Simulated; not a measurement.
WF$_{3}$

Input

```
crystal:
  lattice:
    - [4.1478022613, 0.0, 0.0]
    - [0.0, 4.1478022613, 0.0]
    - [0.0, 0.0, 4.1478022613]
  atoms:
    - { symbol: W, position: [0.0, 0.0, 0.0], spin: 1.63 }
    - { symbol: F, position: [0.0, 0.5, 0.0] }
    - { symbol: F, position: [0.0, 0.0, 0.5] }
    - { symbol: F, position: [0.5, 0.0, 0.0] }
basis:
  ecutwfc: 420
kpoints:
  mp_grid: { grid: [8, 8, 8] }
hamiltonian:
  xc: pbe
scf:
  occupations: { method: gaussian, width: 0.01 }
output:
  forces: true
  stress: true
  eigenvalues: true
  populations: true
  write_density: true
  write_potential: true
  elf: true
  volumetric_format: npy
magnetization:
  spin_polarized: true
relax:
  adjacent_minimum: "off"
  f_tol: 0.01
  max_steps: 80
  cell: { stress_tol: 0.05 }
```

Launched as:

```sh
dft run input.yaml --threads 1 --pin off --max-ram 2560MiB --backend cpu --events-out ev --progress --plain --runs-dir out
```

Below, planes, directions and counts refer to the conventional cell (a = 4.15 Å, b = 4.15 Å, c = 4.15 Å, α = 90.00°, β = 90.00°, γ = 90.00°).

Space group Pm-3m; a structure generated by program, which may or may not match a known phase; spin-polarised.

Method: DFT PBE, scalar-relativistic, plane waves, PAW.

Core electrons are frozen (PAW), and the valence fields are smoothed inside the atomic spheres.

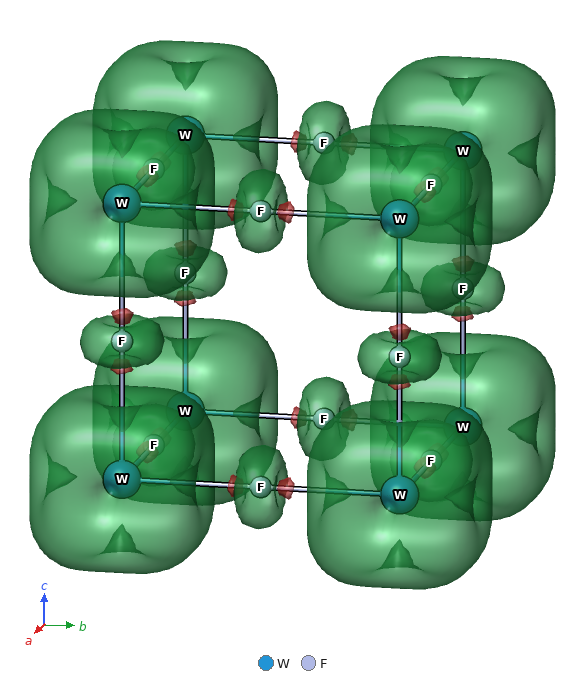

Figure 1. Isosurfaces of the spin density (up minus down) at +0.04 (green) and −0.04 e/Å³ (red), seen slightly off an axis. Sticks mark near contacts.

Where is the spin, and how is it ordered?

Answer. The largest spin moments sit on W: +1.5 μB in one cell of 4 atoms, with smaller moments on other sites: F (up to +0.09 μB): parallel main moments, as they must be, since the calculation's own cell holds one magnetic site. The cell of the calculation (4 atoms) carries 3.0 μB of net spin moment.

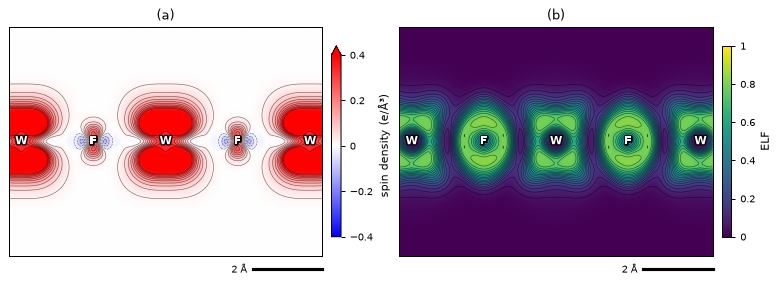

Figure 2. (a) magnetisation density (up minus down); (b) electron localisation function on the (101) plane of the conventional cell.

Read the bonding off the picture.

Answer. The plane passes through W and F nuclei.
W–F (2.08 Å): the ELF peaks at about 0.80 in the valence shell of F, 0.6 Å from its nucleus, and drops to about 0.05 between the two atoms; no shared electron pair shows on this line.
The features right at W lie inside the PAW spheres, where the map follows smoothed inner orbitals and isn't to be read closely.

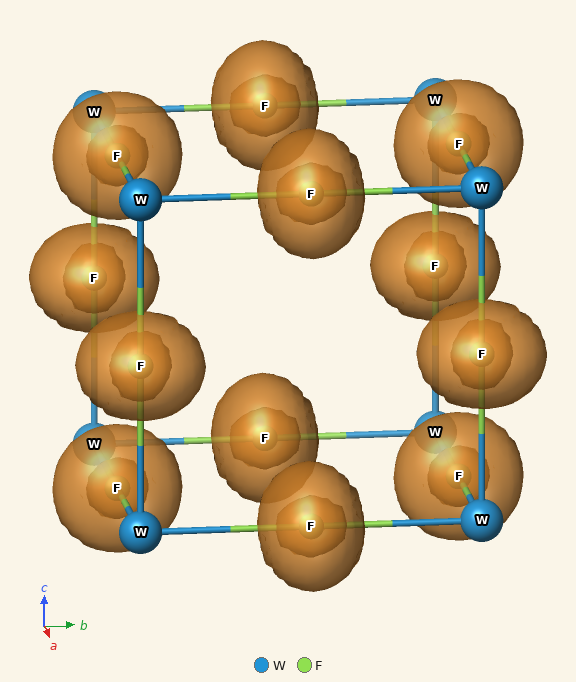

Figure 3. Isosurface of the electron localisation function at 0.75 (orange), seen at an oblique angle. Core shells and regions of very low density are left out. Sticks mark near contacts.

Where are the electrons localised?

Answer. The surface consists of three regions wrapped around F (the valence shell of each), counted in one cell of 4 atoms. Regions shared between cells count once.

Time and hardware: the PBE cell relaxation behind this (4 atoms in its input) took 49 s of wall time on one thread of Intel Xeon at 2.5 GHz (Skylake/Cascade Lake), with a peak memory of 0.43 GiB. The host was shared, so the time is rough. The program was a development build.
